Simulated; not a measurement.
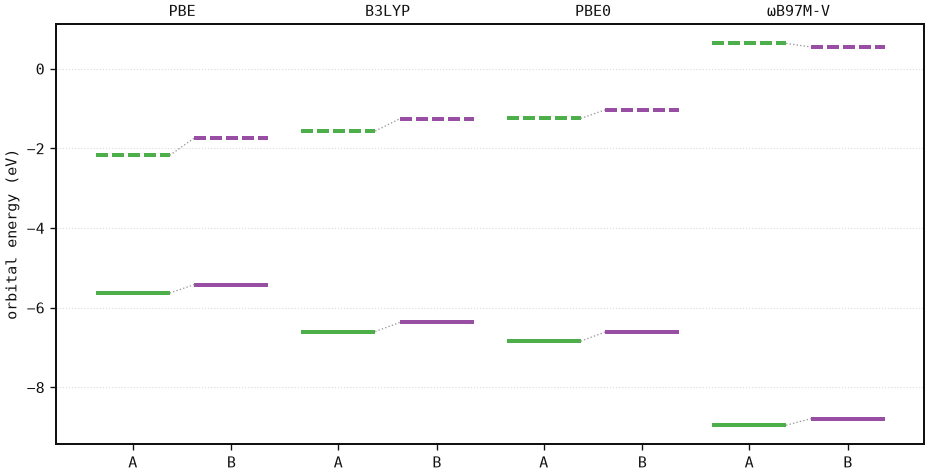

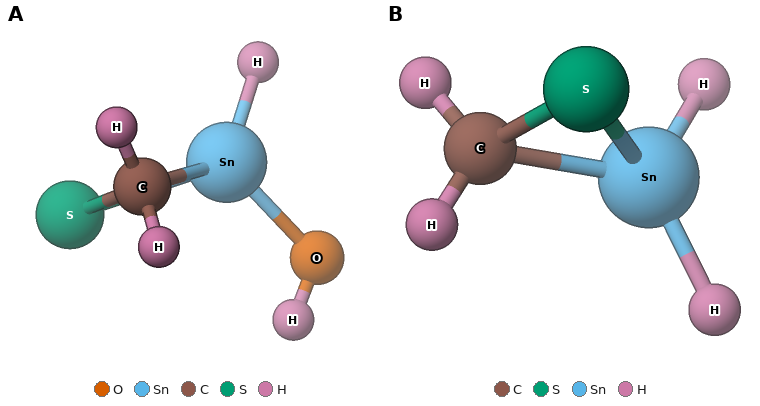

One change: A, CH₄OSSn (SMILES [OH][Sn@@H]1[CH2][S]1), becomes B, CH₄SSn (SMILES [CH2]1[S][SnH2]1). OH on Sn is replaced by H. HOMO (solid) and LUMO (dashed) computed in def2-TZVPP at PBE0-D4/def2-TZVP geometries, both minima by their frequencies, gas phase. Empty levels above zero depend strongly on the basis.

**What does the change do to HOMO and LUMO?**

PBE: the HOMO rises by 0.22 eV, the LUMO rises by 0.44 eV, and the separation goes from 3.46 to 3.68 eV. B3LYP: the HOMO rises by 0.23 eV, the LUMO rises by 0.31 eV, and the separation goes from 5.04 to 5.12 eV. PBE0: the HOMO rises by 0.23 eV, the LUMO rises by 0.22 eV, and the separation goes from 5.59 to 5.58 eV. ωB97M-V: the HOMO rises by 0.16 eV, the LUMO falls by 0.09 eV, and the separation goes from 9.59 to 9.34 eV.

**Do the functionals agree on the effect?**

Not on every direction; the HOMO shift lies between 0.16 and 0.23 eV and the LUMO shift between −0.09 and 0.44 eV, while the separations themselves differ by up to 6.1 eV between functionals.

Known limits of this run: core potentials past krypton; spin-orbit coupling is left out, and with Sn it can shift these values.
